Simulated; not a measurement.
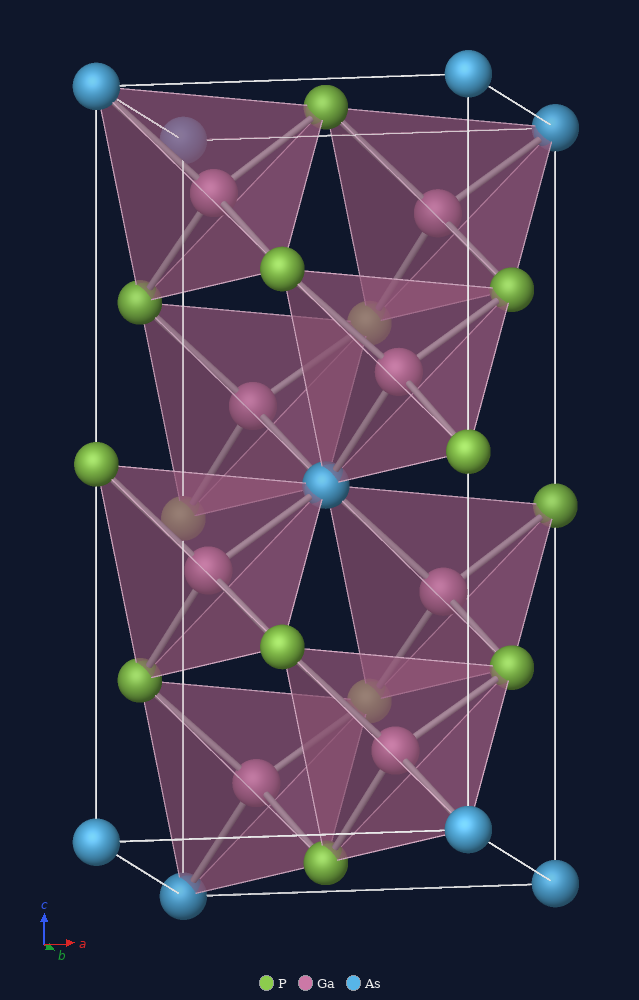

Crystal structure, polyhedral style, seen from a general direction. Atoms at the boundary of the conventional unit cell (the box) are drawn once for each face, edge or corner they touch.

Ga4AsP3, space group I-42m (No. 121), a = 5.50 Å, b = 5.50 Å, c = 11.01 Å, α = 90.00°, β = 90.00°, γ = 90.00°.

Run with an electronic-structure code, difference of finished runs, DFT, PBE, plane waves, PAW and these settings: a basis cut at 420 eV.

> What is the band gap, if any?

A semiconductor at this level, with a gap of 1.45 eV.

It goes back to a structure type filled with these elements by a generator (whether the compound takes this form wasn't checked). Earlier steps of the study may have refined or changed the cell and positions. The program was used for an electronic-structure calculation on it.
